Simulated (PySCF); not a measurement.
**C$_{2}$H$_{12}$Ge$_{2}$OSi: density, localisation and related maps**

Input

```
{"job": {"kind": "uv", "xc": "wB97X-D", "basis": "def2-SVPD", "ip": true, "dynamic": false}, "charge": 0, "multiplicity": 1}
C     -1.719400    -1.800783     1.038754
C     -0.894433    -0.810881     0.213274
Ge    -1.853720     0.877669    -0.117860
Ge     0.827666    -0.443912     1.060637
O      1.506350     1.027382     0.307193
Si     2.118399     1.406208    -1.183428
H     -2.681143    -2.032763     0.553602
H     -1.950871    -1.403422     2.040726
H     -1.192813    -2.759167     1.184023
H     -0.673250    -1.235946    -0.780861
H     -3.311304     0.540872    -0.498663
H     -1.861913     1.740637     1.158584
H     -1.201850     1.665731    -1.266949
H      0.654481    -0.098553     2.549503
H      1.835368    -1.599874     0.868937
H      1.488552     0.562659    -2.252072
H      1.838789     2.842450    -1.471563
H      3.596018     1.178137    -1.227236
```

Launched as:

```sh
OMP_NUM_THREADS=1 python probes_run.py task.json out
```

Geometry: PBE0-D3(BJ)/def2-SVP.

These are results of wB97X-D/def2-SVPD, SCF density, gas phase in PySCF 2.14.0, not measurements.

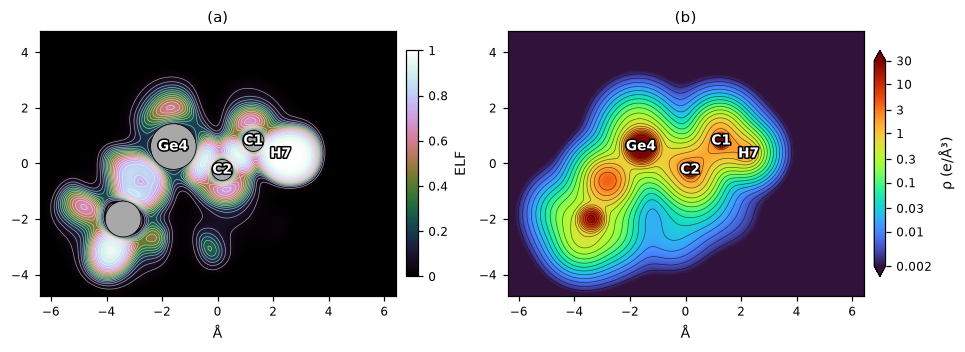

Figure 1. (a) electron localisation function; (b) electron density on the plane of atoms C2, C1 and H7. Grey discs cover the atomic cores in the ELF map.

> What do the fields say about this system?

The plane passes through C, Ge and H nuclei. C–C (1.53 Å): ρ is about 1.6 e/Å³ halfway; the ELF peaks at about 0.95 between the atoms, as expected for a covalent bond. C–Ge (1.95 Å): the density is about 0.9 e/Å³ at the midpoint; the ELF peaks at about 0.90 in the valence shell of C, 0.7 Å from its nucleus, and is about 0.70 at the midpoint. C–H (1.10 Å): the density is about 1.9 e/Å³ at the midpoint; the ELF climbs to about 1 towards the hydrogen, as it does in any bond to H; an ordinary covalent bond to hydrogen. The ELF also peaks beside O5, away from the bonds: lone-pair regions.

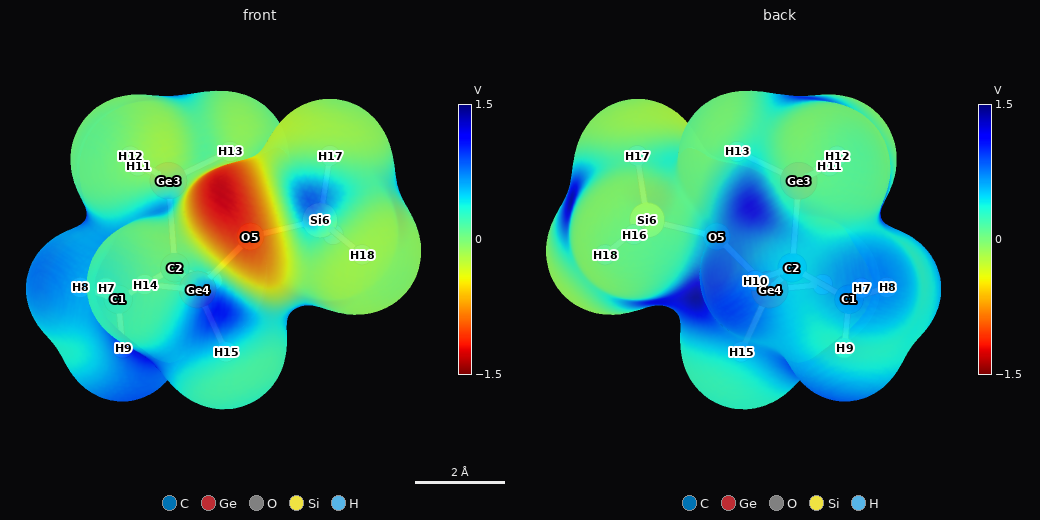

Figure 2. The electrostatic potential painted on the density surface at 0.002 e/bohr³, seen from the front and from behind; the colour scale runs from red (negative) to blue (positive).

> Which sites attract a positive test charge, and which a negative one?

A positive charge is drawn to the negative regions and a negative charge to the positive ones. The most negative region (about −1.2 V) lies over O5, the most positive (about +1.4 V) over Ge4 and Si6. O5 is a likely acceptor of a hydrogen bond.

> What dipole moment does the calculation give?

Its dipole moment is 1.89 D.

Timing: the TDDFT wB97X-D/def2-SVPD run behind this (18 atoms in its input) needed 6.8 min on one thread of Arm Neoverse V2, with a peak memory of 1.4 GiB. The host was shared with other jobs, which can slow a run.
